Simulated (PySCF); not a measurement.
```xyz
15

C    -2.1700    0.7117   -0.3090
C    -1.3307    0.7547    0.9174
C    -0.1334    0.1947    1.0673
Si    0.8120   -0.7973   -0.2088
C     1.0679    0.1688   -1.7922
N     1.2158    0.7693   -2.7568
C     2.5983   -1.0874    0.4471
O     2.9356   -0.8380    1.5749
H    -3.1211    0.2257   -0.0904
H    -2.3925    1.7257   -0.6404
H    -1.6758    0.1785   -1.1172
H    -1.7709    1.3040    1.7429
H     0.3667    0.3067    2.0230
H     0.2542   -2.0921   -0.6191
H     3.3395   -1.5170   -0.2605
```

Geometry: GFN2-xTB.

Computed with PBE0/pcSseg-1, SCF density, gas phase, non-relativistic in PySCF 2.14.0.

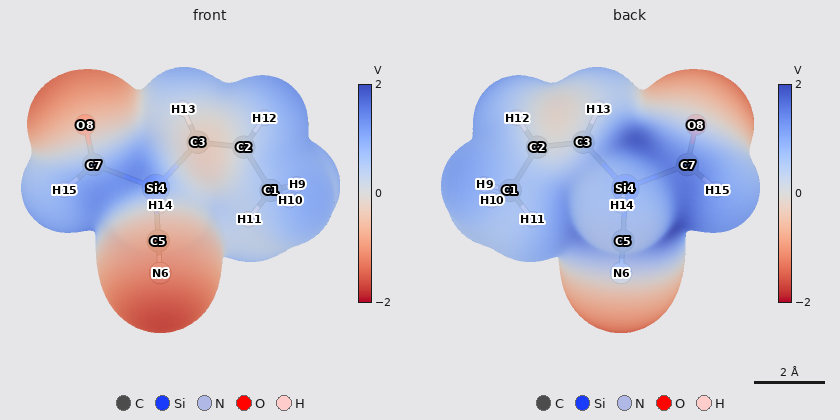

C5H7NOSi. The molecular electrostatic potential painted on the density surface at 0.002 e/bohr³, seen from the front and from behind; red is negative and blue positive.

Q: Where is the surface potential most negative and most positive?

A: The most negative region (about −1.7 V, or −39 kcal/mol for a unit charge) lies over N6, the most positive (about +1.8 V, or +42 kcal/mol for a unit charge) over Si4. N6 is a likely acceptor of a hydrogen bond.

The PBE0/pcSseg-1 NMR shielding run behind this (15 atoms in its input) took 1.8 min of wall time on one thread of Intel Xeon at 2.5 GHz, with a peak memory of 0.81 GiB. The host was shared, so the time is rough.
